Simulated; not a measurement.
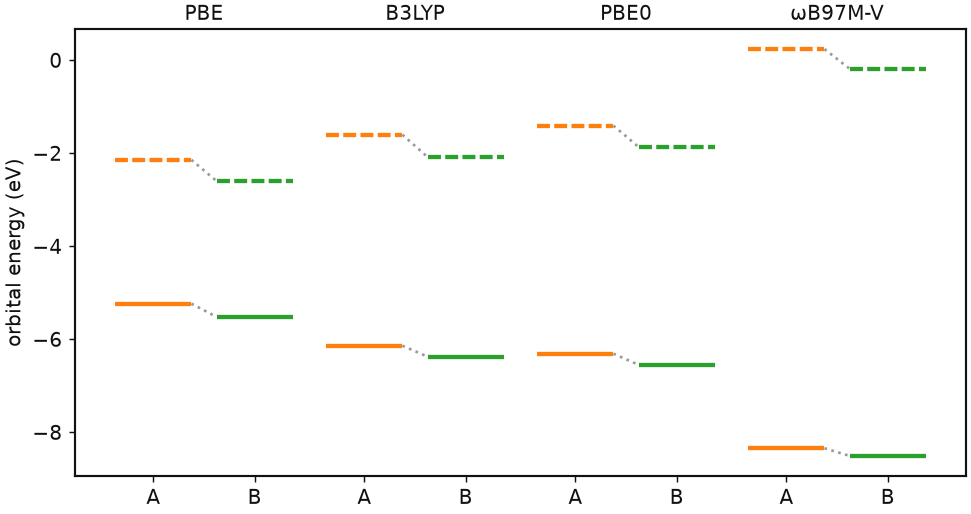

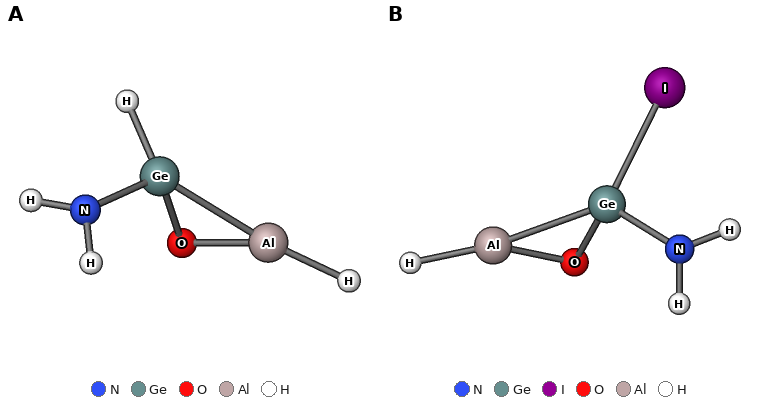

One change: A, AlGeNH₄O (SMILES [NH2][Ge@@H]1[O][AlH]1), becomes B, AlGeNH₃OI (SMILES [NH2][Ge@@]1([I])[O][AlH]1). H on Ge is replaced by I. HOMO (solid) and LUMO (dashed) computed in def2-TZVPP at PBE0-D4/def2-TZVP geometries, both minima by their frequencies, gas phase. Empty levels above zero depend strongly on the basis.

### What does the change do to HOMO and LUMO?

PBE: the HOMO falls by 0.29 eV, the LUMO falls by 0.46 eV, and the separation goes from 3.09 to 2.92 eV. B3LYP: the HOMO falls by 0.24 eV, the LUMO falls by 0.48 eV, and the separation goes from 4.54 to 4.29 eV. PBE0: the HOMO falls by 0.24 eV, the LUMO falls by 0.46 eV, and the separation goes from 4.90 to 4.68 eV. ωB97M-V: the HOMO falls by 0.17 eV, the LUMO falls by 0.42 eV, and the separation goes from 8.58 to 8.32 eV.

### Do the functionals agree on the effect?

They agree on the direction for both levels; the HOMO shift lies between −0.29 and −0.17 eV and the LUMO shift between −0.48 and −0.42 eV, while the separations themselves differ by up to 5.5 eV between functionals.

Known limits of this run: core potentials past krypton; spin-orbit coupling is left out, and with I it can shift these values.
